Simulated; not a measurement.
# Quasiparticle gap of Ge5F2 (fluorine-terminated (110) film, 5 layers), part 2 of 3

How far does one-shot GW move the PBEsol gap of Ge5F2 (fluorine-terminated (110) film, 5 layers)?

PBEsol, then G0W0 on it, plane waves, PAW. Known limits of the many-body steps: not at the basis limit; coarse mesh for a sheet; no spin-orbit coupling.

So far: The starting structure; Relaxing the structure.

## Step 3: Bands along the symmetry lines

Level of this step: DFT, PBEsol, plane waves, PAW; PAW set soft_1.

The cheap functional maps the bands first; the places of the edges decide which points the dearer methods must see.

The cell differs from the one that the last finished run ended in (c 48.700 → 44.800 Å).

File input.yaml:

```yaml
crystal:
  lattice:
    - [4.000810168, 0.0, 0.0]
    - [0.0, 5.658, 0.0]
    - [0.0, 0.0, 44.8]
  atoms:
    - { symbol: Ge, position: [0.0, 0.0034739222, 0.4107775823] }
    - { symbol: Ge, position: [0.0, 0.7500228169, 0.4553454924] }
    - { symbol: Ge, position: [0.5, 0.4999771831, 0.4553454924] }
    - { symbol: Ge, position: [0.5, 0.2465260778, 0.4107775823] }
    - { symbol: Ge, position: [0.0, 0.0002228646, 0.5] }
    - { symbol: Ge, position: [0.0, 0.7500228169, 0.5446545076] }
    - { symbol: Ge, position: [0.5, 0.4999771831, 0.5446545076] }
    - { symbol: Ge, position: [0.5, 0.2497771354, 0.5] }
    - { symbol: Ge, position: [0.0, 0.0034739222, 0.5892224177] }
    - { symbol: Ge, position: [0.5, 0.2465260778, 0.5892224177] }
    - { symbol: F, position: [0.0, 0.8185065345, 0.3796490739] }
    - { symbol: F, position: [0.5, 0.4314934655, 0.3796490739] }
    - { symbol: F, position: [0.0, 0.8185065345, 0.6203509261] }
    - { symbol: F, position: [0.5, 0.4314934655, 0.6203509261] }
  periodic: [true, true, false]
kpoints:
  mp_grid: { grid: [6, 4, 1] }
  band_path:
    path: [[0, 0, 0], [0.5, 0, 0], [0.5, 0.5, 0], [0, 0.5, 0], [0, 0, 0]]
    npoints: 10
hamiltonian:
  xc: pbesol
  pseudopotentials: { kind: paw, paw: { folder: soft_1 }, xc_functional: pbe }
scf:
  occupations: { method: fermi_dirac, width: 0.02 }
  n_extra_bands: 8
output:
  eigenvalues: true
  forces: true
  stress: true
  write_density: true
  write_potential: true
  elf: true
  volumetric_format: npy
```

Run with:

```console
> dft run input.yaml --threads 3 --pin off --max-ram 92160MiB --backend cuda --events-out ev --progress --plain --runs-dir out --devices 1 --max-vram 13GiB
```

Numbers of over 12 decimals in the logs are rounded to 6 here.

The log of the run:

```text
[...]
GPUs: using 1 of 1 available (devices: 1).
[...]
GPU FFT provider: cuFFT
GPU libraries: cuBLAS 13.8.2, cuFFT 12.4.0, cuSOLVER 12.3.4
Crystal: 14 atoms, lattice volume = 1014.119 Å³
Basis set: ecut = 420 eV, 19939 PW (Γ), exchange–correlation on 54×80×600 points (8 copies of the dense FFT grid, shifted against one another)
Bands: 92, of which v1, the nominal top of the filled ones, is band 84 counted from 1 (83 counted from 0)
Symmetry: 8 space group operations
[...]
k-points: 12 of 24
[...]
GPU buffer pool allocated for 324000 grid points (all kernels)
[...]
SCF iter   1: F=—  HF=-45739.093659 eV  |F-HF|=—  |Δ(HF+E_count)|=         —  Δρ=3.46e-2  dr2=1.20e1  ethr=3.10e-3  ⟨swp⟩=8.8  Hψ=5592  notcnv=0
[...]
SCF iter  10: F=-45736.158646 eV  HF=-45736.158646 eV  |F-HF|=9.09e-10  |Δ(HF+E_count)|=   7.33e-8  Δρ=2.35e-6  dr2=4.71e-8  ethr=5.95e-11  ⟨swp⟩=24.8  Hψ=13031  notcnv=0
SCF 1 converged in 10 iterations: F = -45736.158646 eV  dr2 = 4.71e-8
[...]
NSCF: frozen V_eff on 41 k-points
[...]
SCF converged after 10 iterations
Free energy (F): -45736.158646 eV
[...]
Internal energy: -45736.158646 eV  (E = F + TS)
E sigma→0 (E₀):  -45736.158646 eV
Entropy (-TS):   -0.000000 eV (-0.000 meV/atom)
Fermi energy:    -6.463955 eV
[...]
--- Forces (eV/Å), atoms counted from 1 ---
  atom   1  Ge    -0.00000000    -0.00027375    -0.00063455
  atom   2  Ge    -0.00000000    -0.00010204    -0.00114519
  atom   3  Ge     0.00000000     0.00010204    -0.00114519
  atom   4  Ge     0.00000000     0.00027375    -0.00063455
  atom   5  Ge    -0.00000000     0.00057942    -0.00000000
  atom   6  Ge    -0.00000000    -0.00010204     0.00114519
  atom   7  Ge     0.00000000     0.00010204     0.00114519
  atom   8  Ge     0.00000000    -0.00057942     0.00000000
  atom   9  Ge    -0.00000000    -0.00027375     0.00063455
  atom  10  Ge     0.00000000     0.00027375     0.00063455
  atom  11  F     -0.00000000    -0.00218949     0.00256531
  atom  12  F      0.00000000     0.00218949     0.00256531
  atom  13  F     -0.00000000    -0.00218949    -0.00256531
  atom  14  F      0.00000000     0.00218949    -0.00256531
  max |Σ_I F_I| component: 1.73e-18 eV/Å
--- 2D stress c σ (N/m, compression-positive) ---
        2.777052      -0.000000       0.000000
       -0.000000       0.884283       0.000000
        0.000000       0.000000       0.000000
  P = ½ c Tr σ = 1.8307 N/m
--- Band table (eV; the first three rows and the last of 12) ---
  k-point 0: bands = [... 80 lower, -7.7966, -7.7700, -7.0626, -6.7446, -6.1792, -5.8203, -5.2709, -4.9130, ... 4 higher]
  k-point 1: bands = [... 80 lower, -7.7900, -7.7736, -7.3685, -7.3203, -6.1257, -5.7391, -5.5445, -5.1533, ... 4 higher]
  k-point 2: bands = [... 80 lower, -8.2163, -8.1251, -7.6897, -7.5919, -6.1278, -6.0956, -5.4721, -5.2247, ... 4 higher]
  k-point 11: bands = [... 80 lower, -8.4133, -8.4133, -8.3761, -8.3761, -5.7724, -5.7724, -4.0899, -4.0899, ... 4 higher]
```

It took 12 s on 1 × NVIDIA H100 80GB HBM3 (shared by 6 runs) with 3 threads of AMD EPYC 7R13 (Zen 3), shared host; peak memory 1.6 GiB; 16 s of CPU time.

In the SCF lines HF is the Harris–Foulkes energy and dr2 the Hartree energy of the density residual, in eV; the loop may stop once dr2 is under the threshold and the program's other checks hold. Hψ counts applications of the Hamiltonian.

This step gave:

| Item | Value |
| --- | --- |
| filled bands | 84 |
| gap | 0.5503 eV |
| valence top at | Γ |
| conduction bottom at | k = (0.000, 0.100, 0.000) |
| least direct gap | 0.5655 eV |
| cell height | 44.8 Å |
| thickness between outer atoms | 10.78 Å |
| ionisation potential (top face) | 6.745 eV |
| electron affinity (top face) | 6.194 eV |

The gap is indirect, with the least direct gap 0.015 eV higher.

Electronic bands along the path, in eV, zero at the top of the highest nominally filled band:

```csv
point,band 81,band 82,band 83,band 84,band 85,band 86,band 87,band 88
Γ,-1.05,-1.03,-0.32,0.00,0.57,0.92,1.47,1.83
X,-2.29,-2.29,-1.79,-1.79,1.35,1.35,1.47,1.47
S,-1.67,-1.67,-1.63,-1.63,0.97,0.97,2.65,2.65
Y,-1.47,-1.38,-0.95,-0.85,0.62,0.65,1.27,1.52
Γ,-1.05,-1.03,-0.32,0.00,0.57,0.92,1.47,1.83
```

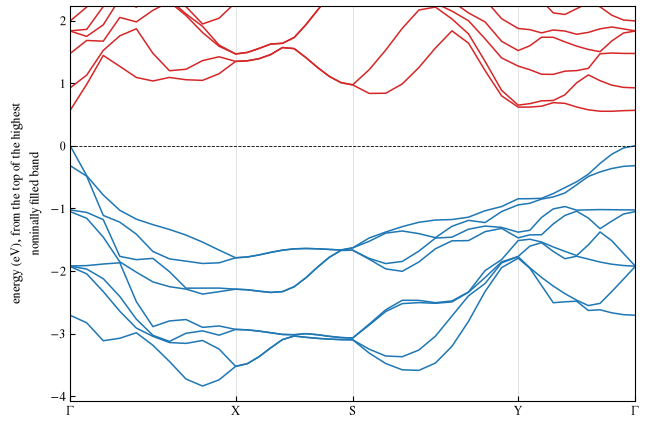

Electronic bands along the path; lines of filled and empty bands in two colours.

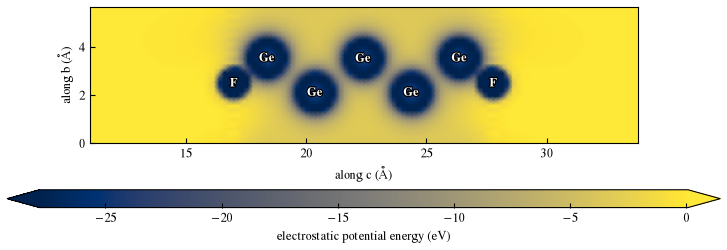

Electrostatic potential energy in the cb plane at fractional x = 0.000, with atoms of Ge and F within 0.2 Å of it. With pseudopotentials it is smooth inside the atoms' cores, unlike the true potential. The map starts off the cell's origin, so that atoms lie inside it. The far vacuum is left out of the map.

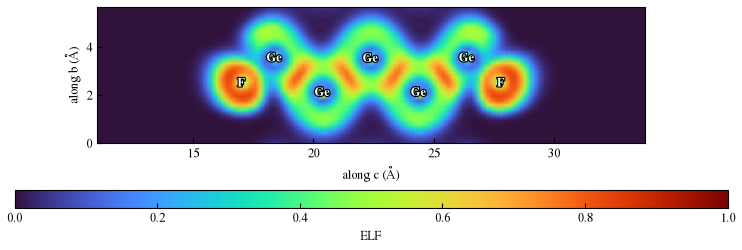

ELF in the cb plane at fractional x = 0.000, with atoms of Ge and F within 0.2 Å of it. It is the smooth field of the valence electrons, not physical close to the nuclei. The map starts off the cell's origin, so that atoms lie inside it. The far vacuum is left out of the map.

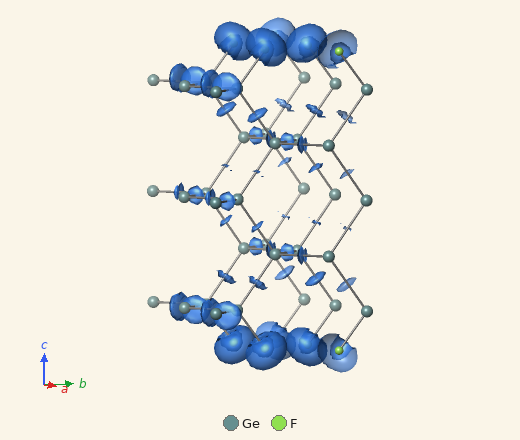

Surface of ELF = 0.75. 2×1×1 cells are drawn.

## Step 4: One-shot GW

G0W0 replaces the xc potential by the self-energy, built once from these orbitals. Only a window of levels is corrected, while the sums run over the empty bands that the input names. This step takes PAW set soft_1 files.

This step: G0W0 on PBEsol, plane waves, PAW; PAW set soft_1.

Changes to input.yaml since step 3:

```diff
@@ -22,6 +22,3 @@
 kpoints:
-  mp_grid: { grid: [6, 4, 1] }
-  band_path:
-    path: [[0, 0, 0], [0.5, 0, 0], [0.5, 0.5, 0], [0, 0.5, 0], [0, 0, 0]]
-    npoints: 10
+  mp_grid: { grid: [4, 4, 1] }
 hamiltonian:
@@ -30,11 +27,9 @@
 scf:
-  occupations: { method: fermi_dirac, width: 0.02 }
-  n_extra_bands: 8
-output:
-  eigenvalues: true
-  forces: true
-  stress: true
-  write_density: true
-  write_potential: true
-  elf: true
-  volumetric_format: npy
+  occupations: { method: fixed }
+  convergence: { dr2_threshold: 1.0e-10 }
+gw:
+  n_empty_bands: 1495
+  ecut_chi: 75.0
+  qp_bands: [v4, c4]
+  qp_kpoints: band_edges
+  screening: { model: contour_deformation }
```

The log of the run:

```text
GPUs: using 1 of 1 available (devices: 1).
[...]
GPU FFT provider: cuFFT
GPU libraries: cuBLAS 13.8.2, cuFFT 12.4.0, cuSOLVER 12.3.4
Crystal: 14 atoms, lattice volume = 1014.119 Å³
Basis set: ecut = 420 eV, 19939 PW (Γ)
Bands: 101, of which v1, the nominal top of the filled ones, is band 84 counted from 1 (83 counted from 0)
Symmetry: 8 space group operations
[...]
k-points: 9 of 16
[...]
GPU buffer pool allocated for 324000 grid points (all kernels)
[...]
SCF iter   1: F=—  HF=-45738.885579 eV  |F-HF|=—  |Δ(HF+E_count)|=         —  Δρ=3.48e-2  dr2=1.21e1  ethr=3.10e-3  ⟨swp⟩=5.7  Hψ=3649  notcnv=0  defer=126
[...]
SCF iter  13: F=-45735.950281 eV  HF=-45735.950281 eV  |F-HF|=1.09e-10  |Δ(HF+E_count)|=  4.37e-11  Δρ=7.18e-8  dr2=3.63e-11  ethr=1.00e-12  ⟨swp⟩=17.8  Hψ=5794  notcnv=0
SCF 1 converged in 13 iterations: F = -45735.950281 eV  dr2 = 3.63e-11
[...]
the band table was solved once the SCF had ended and its energy, with any forces and stress, was formed, with the checks that follow a solve (4458 applications of the Hamiltonian). They found nothing against the state; the energy, forces and stress were not computed again (output.eigenvalues in the input reference)
[...]
WARN: eigensolver did not converge (k=6): 2 band(s) unlocked after 6 eigensolves, warm-restarted (20 sweeps on the last) at ethr=2.66e-11 eV (storage-precision floor; scheduled 1.00e-12 eV) (lowest unlocked band 1582, counted from 0; max residual 3.43e-4 eV among the unlocked bands, 3.43e-4 eV over every band; other slots of this pass that fall short are told together in one closing line; warning suppressed until the next SCF loop or pass starts)
G₀W₀ screening: q 1/9
[... further progress lines ...]
SCF converged after 13 iterations
Free energy (F): -45735.950281 eV
[...]
Internal energy: -45735.950281 eV  (E = F + TS)
E sigma→0 (E₀):  -45735.950281 eV
Fermi energy:    -6.727724 eV
[...]
--- Band table (eV; the first three rows and the last of 9) ---
  k-point 0: bands = [... 80 lower, -7.7864, -7.7564, -7.0490, -6.7277, -6.1668, -5.8090, -5.2625, -4.9027, ... 13 higher]
  k-point 1: bands = [... 80 lower, -7.7739, -7.7632, -7.3546, -7.3074, -6.1161, -5.7290, -5.5329, -5.1460, ... 13 higher]
  k-point 2: bands = [... 80 lower, -8.1985, -8.1133, -7.6796, -7.5809, -6.1183, -6.0849, -5.4622, -5.2162, ... 13 higher]
  k-point 8: bands = [... 80 lower, -8.4034, -8.4034, -8.3633, -8.3633, -5.7586, -5.7586, -4.0785, -4.0785, ... 13 higher]
  ° read free of the cell's end (the report's vacuum.weakly_bound_levels)
--- G₀W₀: contour deformation, 7 samples at zero and on the imaginary axis and 1 off it, 16 q-points, 1495 empty bands' worth ---
  eigenvalues of the whole cell's RPA ε∞ on this k-mesh (on a slab, of 1 + 4πα/V) = 1.2248, 3.9033, 25.1481; static W/v taken at q = 0 is 0.270690
  band pass: the eigensolver left bands unlocked in 1 slot; of largest residual, k=6: 1 band unlocked, the lowest band 1583 (counted from 1), max residual 1.67e-4 eV over all its bands; `*` marks the rows of those k-points, and any row can be off: every row's sums read bands of every k-point
  bands read: the sum over 1579 bands ends inside a degenerate multiplet in 3 slots, whose members it reads at an even weight; the widest, k=6: bands 1579 to 1580 (counted from 1) at 1/2 each
  gw.qp_kpoints: band_edges: 6 of 9 stored k-points solved, in 1 pass; an edge of the gap read off the rows below is read off those points alone
    valence top: of the k-points left out ik 4 came nearest to being solved in a further pass, in band 84 (counted from 1, as in the quasiparticle table): it holds the edge there only if its correction is more favourable than any solved in that band by at least 1.131 eV; those differ by 0.102 eV
    conduction bottom: of the k-points left out ik 4 came nearest to being solved in a further pass, in band 85 (counted from 1, as in the quasiparticle table): it holds the edge there only if its correction is more favourable than any solved in that band by at least 0.517 eV; those differ by 0.469 eV
  `?` marks the rows in doubt; gw_qp.tsv's column doubts and the gw_qp event give each row's grounds
    ik  band        ε_KS         Σx   Σc(E_QP)       V_xc       Z   E_QP_lin       E_QP  E_QP is
     0    81     -7.7864   -14.7303     0.7785   -13.7682  0.6856    -7.9743    -7.9700  root
     0    82     -7.7564   -17.1361     1.8095   -14.9848  0.6881    -8.1220    -8.0982  root
     0    83     -7.0490   -16.9680     1.4482   -15.2237  0.6711    -7.3594    -7.3451  root
     0    84     -6.7277   -16.1402     1.0459   -14.8390  0.6874    -6.9934    -6.9831  root
     0    85     -6.1668   -13.9530    -3.3641   -17.9449  0.6901    -5.5161    -5.5390  root ?
     0    86     -5.8090    -7.3505    -3.7859   -11.2949  0.6942    -5.6472    -5.6506  root
     0    87     -5.2625    -7.6827    -3.8743   -11.7874  0.6877    -5.0441    -5.0322  root
     0    88     -4.9027    -8.0371    -3.7243   -11.9779  0.6879    -4.6793    -4.6862  root
     1    81     -7.7739   -16.4526     1.5994   -14.5456  0.6601    -8.0835    -8.0815  root
     1    82     -7.7632   -16.5187     1.3192   -14.9790  0.6811    -7.9906    -7.9838  root
     1    83     -7.3546   -16.6815     1.4967   -14.8789  0.6736    -7.6778    -7.6605  root
     1    84     -7.3074   -17.2311     1.6395   -15.2733  0.6740    -7.6448    -7.6257  root
     1    85     -6.1161    -9.6598    -3.4350   -13.3783  0.6936    -5.8192    -5.8327  root
     1    86     -5.7290   -10.7093    -3.5804   -14.6705  0.6858    -5.3257    -5.3482  root
     1    87     -5.5329    -8.2297    -3.7609   -12.1932  0.6930    -5.3241    -5.3302  root
     1    88     -5.1460    -8.6569    -3.8018   -12.7414  0.6673    -4.8584    -4.8633  root
     2    81     -8.1985   -15.4028     1.4905   -13.6313  0.6760    -8.4927    -8.4796  root
     2    82     -8.1133   -16.3336     1.4634   -14.6108  0.6784    -8.3833    -8.3727  root
     2    83     -7.6796   -18.2884     2.1447   -15.7768  0.6613    -8.0805    -8.0465  root
     2    84     -7.5809   -18.1513     2.0389   -15.7550  0.6666    -7.9650    -7.9383  root
     2    85     -6.1183   -10.7101    -3.1997   -14.1852  0.6909    -5.8307    -5.8430  root
     2    86     -6.0849   -10.7932    -3.4800   -14.6415  0.6932    -5.6879    -5.7166  root
     2    87     -5.4622    -9.2495    -3.6333   -13.1357  0.7550    -5.1758    -5.2093  root
     2    88     -5.2162    -8.0920    -3.6878   -11.9804  0.6795    -5.0110    -5.0156  root
     3    81     -8.9092   -18.2010     2.5419   -15.2569  0.6495    -9.3490    -9.3113  root
     3    82     -8.5350   -18.0437     2.2948   -15.3934  0.6620    -8.9175    -8.8906  root
     3    83     -8.4209   -15.7539     1.5245   -13.9397  0.6725    -8.7246    -8.7106  root
     3    84     -7.9937   -16.7390     1.5521   -14.9191  0.6774    -8.2726    -8.2616  root
     3    85     -5.6998    -8.3001    -3.5179   -12.0162  0.6938    -5.4963    -5.5017  root
     3    86     -5.2562    -8.3336    -3.6288   -12.1579  0.6789    -5.0590    -5.0608  root
     3    87     -4.5675   -11.5421    -3.8787   -15.8790  0.6774    -4.0521    -4.1093  root
     3    88     -4.3183    -8.0210    -3.9520   -12.2328  0.6775    -4.0490    -4.0585  root
     6    81     -9.0262   -18.8627     2.7684   -15.6754  0.6492    -9.4661    -9.4449  root *
     6    82     -9.0262   -18.8627     2.7684   -15.6754  0.6492    -9.4661    -9.4449  root *
     6    83     -8.5239   -17.2172     2.0187   -14.8655  0.6688    -8.8774    -8.8569  root *
     6    84     -8.5239   -17.2172     2.0187   -14.8655  0.6688    -8.8774    -8.8569  root *
     6    85     -5.3863    -8.4283    -3.5145   -12.1014  0.6937    -5.2242    -5.2276  root *
     6    86     -5.3863    -8.4283    -3.5145   -12.1014  0.6937    -5.2242    -5.2276  root *
     6    87     -5.2658    -7.9672    -3.6491   -11.7843  0.6953    -5.0941    -5.0978  root *
     6    88     -5.2658    -7.9672    -3.6491   -11.7843  0.6953    -5.0941    -5.0978  root *
     8    81     -8.4034   -17.6838     2.1121   -15.2366  0.6662    -8.7598    -8.7385  root
     8    82     -8.4034   -17.6838     2.1121   -15.2366  0.6662    -8.7598    -8.7385  root
     8    83     -8.3633   -15.9895     1.5003   -14.2106  0.6756    -8.6547    -8.6420  root
     8    84     -8.3633   -15.9895     1.5003   -14.2106  0.6756    -8.6547    -8.6420  root
     8    85     -5.7586   -11.1351    -3.3041   -14.7713  0.6916    -5.4065    -5.4265  root
     8    86     -5.7586   -11.1351    -3.3041   -14.7713  0.6916    -5.4065    -5.4265  root
     8    87     -4.0785    -9.8311    -4.0308   -14.2450  0.6758    -3.6640    -3.6955  root
     8    88     -4.0785    -9.8311    -4.0308   -14.2450  0.6758    -3.6640    -3.6955  root
```

It took 3 min on 1 × NVIDIA H100 80GB HBM3 (shared by 6 runs) with 3 threads; peak memory 9.7 GiB.

Numbers from this step:

```
bands summed                                 : 1579
plane waves in the screening matrix          : 1437
q-points in the mesh                         : 16
G0W0 gap on the mesh                         : 1.140 eV
k of the valence top                         : 0, 0, 0
k of the conduction bottom                   : 0, -0.5, 0
starting gap on the mesh                     : 0.5609 eV
Z at the valence top                         : 0.6874
Z at the conduction bottom                   : 0.6909
least direct G0W0 gap on the computed points : 1.332 eV
```

The gap on the mesh goes from 0.56 eV to 1.14 eV, a correction of +0.58 eV, though a band edge has moved to another state.

Limits: finite bands, cutoff and mesh; coarse mesh for a sheet; no spin-orbit coupling. v1 is the top filled band, c1 the lowest empty one. The levels before and after the correction (eV, zero at the valence-band top of each column):

```csv
,conduction bottom,valence top
Kohn-Sham,0.56,0.00
G0W0,1.14,0.00
```

```csv
,level,occupation,energy (eV)
Kohn-Sham,Γ v3,2,-1.029
Kohn-Sham,Γ v2,2,-0.321
Kohn-Sham,Γ v1,2,0.000
Kohn-Sham,Γ c1,0,0.561
Kohn-Sham,Γ c2,0,0.919
Kohn-Sham,Γ c3,0,1.465
Kohn-Sham,(0 -0.5 0) v3,2,-1.386
Kohn-Sham,(0 -0.5 0) v2,2,-0.952
Kohn-Sham,(0 -0.5 0) v1,2,-0.853
Kohn-Sham,(0 -0.5 0) c1,0,0.609
Kohn-Sham,(0 -0.5 0) c2,0,0.643
Kohn-Sham,(0 -0.5 0) c3,0,1.265
G0W0,Γ v3,2,-1.115
G0W0,Γ v2,2,-0.362
G0W0,Γ v1,2,0.000
G0W0,Γ c1,0,1.444
G0W0,Γ c2,0,1.332
G0W0,Γ c3,0,1.951
G0W0,(0 -0.5 0) v3,2,-1.390
G0W0,(0 -0.5 0) v2,2,-1.063
G0W0,(0 -0.5 0) v1,2,-0.955
G0W0,(0 -0.5 0) c1,0,1.140
G0W0,(0 -0.5 0) c2,0,1.267
G0W0,(0 -0.5 0) c3,0,1.774
```

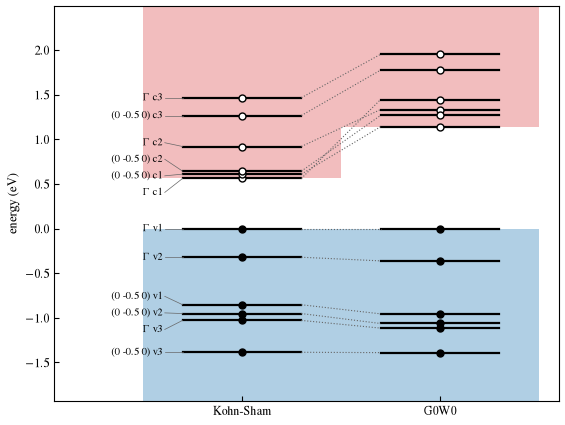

Levels before and after the correction. Shaded: valence and conduction bands. Filled marks are occupied levels, open marks empty ones.

The parts of the quasiparticle energy at the two band edges (eV; QP = start + Σx + Σc − Vxc):

```csv
run,edge,start,Σx,Σc,Vxc,Z,QP
G0W0,valence top,-6.73,-16.14,1.05,-14.84,0.69,-6.98
G0W0,conduction bottom,-6.12,-10.71,-3.20,-14.19,0.69,-5.84
```

 Where G0W0 reorders the edges (G0W0), the two states listed lie further apart at the start than the starting gap.

(Continued in part 3 of 3.)

[Paths, hosts, dates, memory and timing lines, banners, echoed tables and standing remarks are left out of the program output.]

[Logs are printed without paths, hosts, clocks, repeated set-up lines and the standing remarks that a program may print on its own settings, such as how far it seeks lower states.]

[Runs of the session that timed out or met a known fault of the program may be left out.]

[Cells called generated may have been cut or substituted from an entry of the Crystallography Open Database or the Materials Project.]

[Hosts, paths, dates, database ids (printed as entryN), source tags and the programs' standing remarks are cut or masked in the printed files.]
